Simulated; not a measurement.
# CH₃: geometry relaxation

CH₃, multiplicity 2, computed with r2SCAN/def2-SVP, UKS.

Figures and captions count atoms from 1; the log counts them from 0 in places.

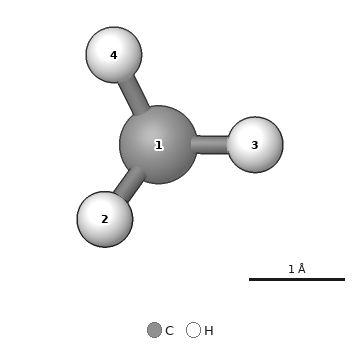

**Figure 1.** The structure as given in the input (ball-and-stick view, seen on its broad side; atoms are numbered from 1 in the order of the input).

The input
```yaml
crystal:
  periodic: [false, false, false]
  atoms:
    - {symbol: C, position_ang: [-1.093200, 0.922600, -0.128000]}
    - {symbol: H, position_ang: [-1.903500, 0.553200, -0.763700]}
    - {symbol: H, position_ang: [-1.537000, 1.299300, 0.798300]}
    - {symbol: H, position_ang: [-0.659600, 1.776600, -0.659200]}
basis:
  gaussian:
    orbitals: def2-SVP
magnetization:
  spin_polarized: true
  initial_magnetization: 1
hamiltonian:
  xc: r2scan
relax: {}
```

Launch command:
```bash
dft run molecule.yaml --threads 1 --pin off --max-ram 3480MiB --events-out events.jsonl --progress --plain --runs-dir runs
```

What the program printed
```
The last accepted step is kept in runs//last_step.txt (removed where the run ends without a failure and the disk answers)
Functional definition: r2SCAN
  name "r2SCAN"
  parameter k0 = 0.174
  parameter k1 = 0.065
  parameter a1 = 4.9479
  exchange = r2scan_x(k0 = k0, k1 = k1, a1 = a1)
  correlation = r2scan_c
332 factors; their error is unknown
mean field evaluation 1: about -1079.7026 eV, gradient 2.1e1 eV
mean field evaluation 2: about -1079.4202 eV, gradient 2.2e1 eV
mean field evaluation 4: about -1082.0973 eV, gradient 2.9e-1 eV
mean field evaluation 8: about -1082.0876 eV, gradient 3.7e-3 eV
mean field -1082.08762691 eV, -39.7659868237 hartree, gradient 2.5e-5 eV, S^2 0.754113; 0 other end points of the search recorded, 0 dependent functions left out
the calculation of the forces begins
reference -1082.08763336 eV, -39.7659870606 hartree; 5, 4 occupied and 24, 25 virtual orbitals, 332 factors
relax step   1: F+E_penalty+E_count = -1082.08762691 eV  Δ(F+E_penalty+E_count) = +0.000e0 eV  max|allowed force component| = 1.649e0 eV/Å  Δτ_max = 0.0000 Å  (24 SCF iters, accepted)
these checks for a lower state are left out or cut short: starts, cluster_reference, orbital_swaps, neighbouring_geometries, increment
332 factors; their error is unknown
mean field evaluation 16: about -1082.3865 eV, gradient 1.5e-1 eV
mean field -1082.38681687 eV, -39.7769818519 hartree, gradient 1.0e-5 eV, S^2 0.755343; 0 other end points of the search recorded, 0 dependent functions left out
the calculation of the forces begins
reference -1082.38682335 eV, -39.7769820900 hartree; 5, 4 occupied and 24, 25 virtual orbitals, 332 factors
relax step   2: F+E_penalty+E_count = -1082.38681687 eV  Δ(F+E_penalty+E_count) = -2.992e-1 eV  max|allowed force component| = 8.103e-1 eV/Å  Δτ_max = 0.1414 Å  (29 SCF iters, accepted)
these checks for a lower state are left out or cut short: starts, cluster_reference, orbital_swaps, neighbouring_geometries, increment
332 factors; their error is unknown
mean field -1082.48317772 eV, -39.7805230476 hartree, gradient 1.6e-5 eV, S^2 0.755930; 0 other end points of the search recorded, 0 dependent functions left out
the calculation of the forces begins
reference -1082.48318406 eV, -39.7805232808 hartree; 5, 4 occupied and 24, 25 virtual orbitals, 332 factors
relax step   3: F+E_penalty+E_count = -1082.48317772 eV  Δ(F+E_penalty+E_count) = -9.636e-2 eV  max|allowed force component| = 1.029e-1 eV/Å  Δτ_max = 0.1544 Å  (28 SCF iters, accepted)
these checks for a lower state are left out or cut short: starts, cluster_reference, orbital_swaps, neighbouring_geometries, increment
332 factors; their error is unknown
mean field evaluation 32: about -1082.4838 eV, gradient 2.1e-4 eV
mean field -1082.48376154 eV, -39.7805445028 hartree, gradient 1.9e-5 eV, S^2 0.755875; 0 other end points of the search recorded, 0 dependent functions left out
the calculation of the forces begins
reference -1082.48376787 eV, -39.7805447355 hartree; 5, 4 occupied and 24, 25 virtual orbitals, 332 factors
relax step   4: F+E_penalty+E_count = -1082.48376154 eV  Δ(F+E_penalty+E_count) = -5.838e-4 eV  max|allowed force component| = 1.658e-2 eV/Å  Δτ_max = 0.0074 Å  (29 SCF iters, accepted)
these checks for a lower state are left out or cut short: starts, cluster_reference, orbital_swaps, neighbouring_geometries, increment
332 factors; their error is unknown
mean field -1082.48377348 eV, -39.7805449414 hartree, gradient 8.6e-5 eV, S^2 0.755883; 0 other end points of the search recorded, 0 dependent functions left out
the calculation of the forces begins
reference -1082.48377981 eV, -39.7805451741 hartree; 5, 4 occupied and 24, 25 virtual orbitals, 332 factors
relax step   5: F+E_penalty+E_count = -1082.48377348 eV  Δ(F+E_penalty+E_count) = -1.193e-5 eV  max|allowed force component| = 3.354e-4 eV/Å  Δτ_max = 0.0005 Å  (19 SCF iters, accepted)
```

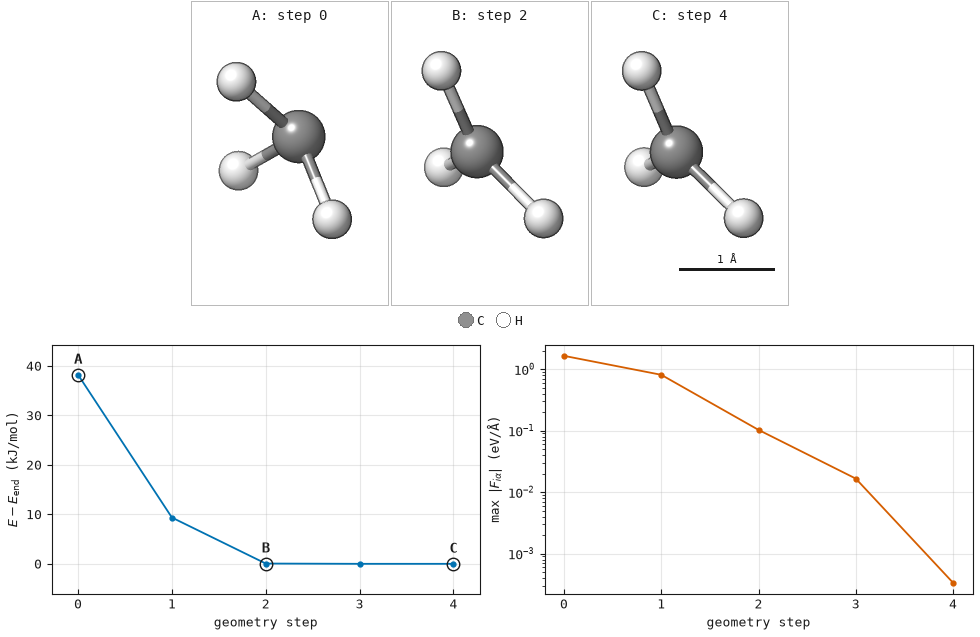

**Figure 2.** Frames of the relaxation (ball-and-stick view, seen at a tilt) above the curves, on which the letters mark them (the first geometry is step 0 here and step 1 in the log).

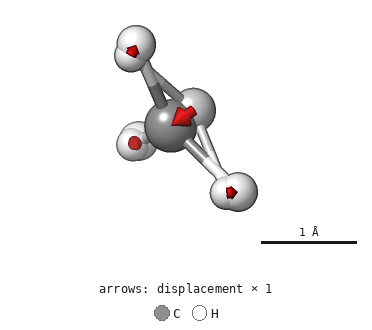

**Figure 3.** Start (faint) and end (solid) with the displacements as red arrows, at true length (ball-and-stick view, seen at a tilt). The two geometries are laid on each other by the best rigid fit. The energy falls by 38.2 kJ/mol in 4 geometry steps. Largest force component: 1.6 eV/Å at the start, 0.00034 eV/Å at the end. C1 moves most after the best rigid fit: 0.30 Å. By element the largest moves are C 0.30 Å, H 0.13 Å. Distances before and after: C1–H4 1.095 → 1.090 Å. Among the angles that change: H2–C1–H4 105.9° → 120.0°, H2–C1–H3 107.9° → 120.0°. (Atoms are counted from 1 in the order of the input.)

```
332 factors; their error is unknown
mean field -1082.48377348 eV, -39.7805449414 hartree, gradient 8.6e-5 eV, S^2 0.755883; 1 other end points of the search recorded, 0 dependent functions left out
the calculation of the forces begins
reference -1082.48377981 eV, -39.7805451741 hartree; 5, 4 occupied and 24, 25 virtual orbitals, 332 factors
Total energy: -1082.48377981 eV, -39.7805451741 hartree
Atom 0 at    -1.298320     1.137916    -0.188137 Å, force     0.000100     0.000060    -0.000335 eV/Å
Atom 1 at    -1.879427     0.429594    -0.779256 Å, force    -0.000149    -0.000149     0.000064 eV/Å
Atom 2 at    -1.480534     1.233025     0.882644 Å, force    -0.000045    -0.000010     0.000184 eV/Å
Atom 3 at    -0.535018     1.751165    -0.667851 Å, force     0.000094     0.000099     0.000088 eV/Å
Dipole moment:    -0.000002     0.000007    -0.000001 e Å
```

Trajectory as extended XYZ (Å, eV, eV/Å), 5 frames, from step=1 to step=5
```
4
Properties=species:S:1:pos:R:3:forces:R:3 step=1 energy=-1082.08763
C    -1.0932    0.9226   -0.1280   -1.5147   1.6488  -0.5305
H    -1.9035    0.5532   -0.7637    0.1856  -0.9255  -0.0844
H    -1.5370    1.2993    0.7983    0.4138  -0.4931   0.6335
H    -0.6596    1.7766   -0.6592    0.9152  -0.2303  -0.0186
4
Properties=species:S:1:pos:R:3:forces:R:3 step=2 energy=-1082.38682
C    -1.1880    1.0230   -0.1581   -0.7629   0.8103  -0.2510
H    -1.9191    0.4642   -0.7929    0.6504   0.2086   0.4799
H    -1.5185    1.2719    0.8794    0.3752  -0.3285  -0.6380
H    -0.5677    1.7926   -0.6810   -0.2627  -0.6905   0.4092
4
Properties=species:S:1:pos:R:3:forces:R:3 step=3 energy=-1082.48318
C    -1.2931    1.1325   -0.1868   -0.0176   0.0182  -0.0042
H    -1.8828    0.4295   -0.7813    0.0622   0.0627   0.0590
H    -1.4828    1.2351    0.8851    0.0236  -0.0153  -0.1029
H    -0.5347    1.7546   -0.6696   -0.0682  -0.0656   0.0481
4
Properties=species:S:1:pos:R:3:forces:R:3 step=4 energy=-1082.48376
C    -1.2981    1.1377   -0.1881   -0.0005   0.0008  -0.0008
H    -1.8793    0.4300   -0.7790   -0.0088  -0.0112  -0.0087
H    -1.4805    1.2331    0.8822   -0.0026   0.0012   0.0166
H    -0.5354    1.7510   -0.6677    0.0119   0.0092  -0.0070
4
Properties=species:S:1:pos:R:3:forces:R:3 step=5 energy=-1082.48377
C    -1.2983    1.1379   -0.1881    0.0001   0.0001  -0.0003
H    -1.8794    0.4296   -0.7793   -0.0001  -0.0001   0.0001
H    -1.4805    1.2330    0.8826    0.0000   0.0000   0.0002
H    -0.5350    1.7512   -0.6679    0.0001   0.0001   0.0001
```

Key numbers

| quantity | value |
| --- | --- |
| outcome | converged |
| total energy | −39.780545 hartree |
| basis functions | 29 |
| largest force | 0.000 eV/Å |
| ⟨S²⟩ | 0.756 |
| SCF solution under orbital rotations | stable |
| dipole moment | 0.00 D |
| hardware | 1 thread of Arm Neoverse V1, 24 GiB of memory available, shared host |
| wall time | 5.4 s |
| peak memory | 0.1 GiB |
